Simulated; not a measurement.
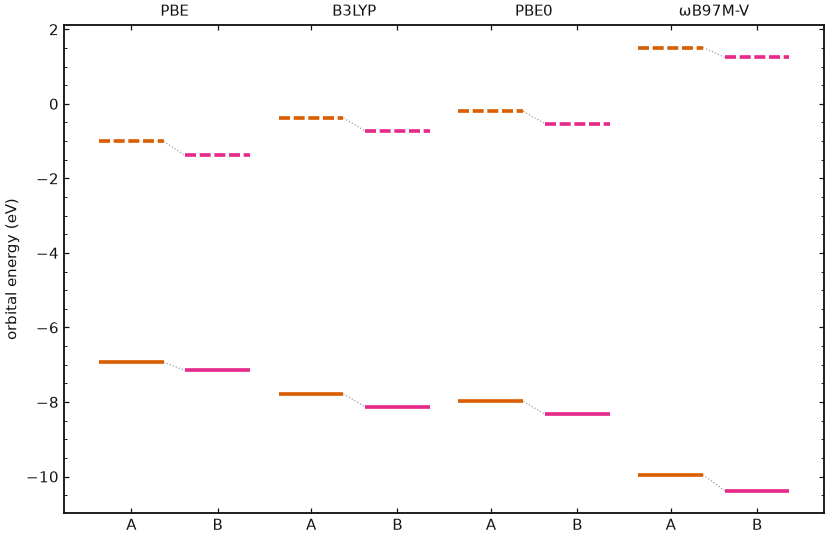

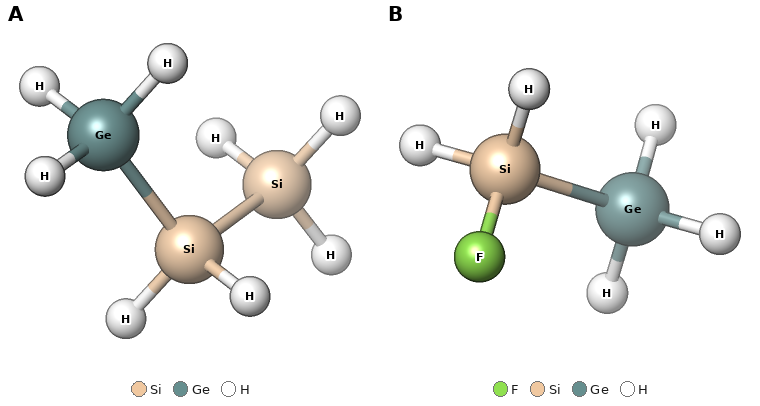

One change: A, GeSi₂H₈ (SMILES [SiH3][SiH2][GeH3]), becomes B, GeSiH₅F (SMILES F[SiH2][GeH3]). SiH₃ on Si is replaced by F. HOMO (solid) and LUMO (dashed) computed in def2-TZVPP at PBE0-D4/def2-TZVP geometries, both minima by their frequencies, gas phase. Empty levels above zero depend strongly on the basis.

Q: What does the change do to HOMO and LUMO?

A: PBE: the HOMO falls by 0.22 eV, the LUMO falls by 0.37 eV, and the separation goes from 5.92 to 5.77 eV. B3LYP: the HOMO falls by 0.35 eV, the LUMO falls by 0.35 eV, and the separation goes from 7.40 to 7.41 eV. PBE0: the HOMO falls by 0.35 eV, the LUMO falls by 0.33 eV, and the separation goes from 7.78 to 7.80 eV. ωB97M-V: the HOMO falls by 0.43 eV, the LUMO falls by 0.26 eV, and the separation goes from 11.46 to 11.63 eV.

Q: Do the functionals agree on the effect?

A: They agree on the direction for both levels; the HOMO shift lies between −0.43 and −0.22 eV and the LUMO shift between −0.37 and −0.26 eV, while the separations themselves differ by up to 5.9 eV between functionals.
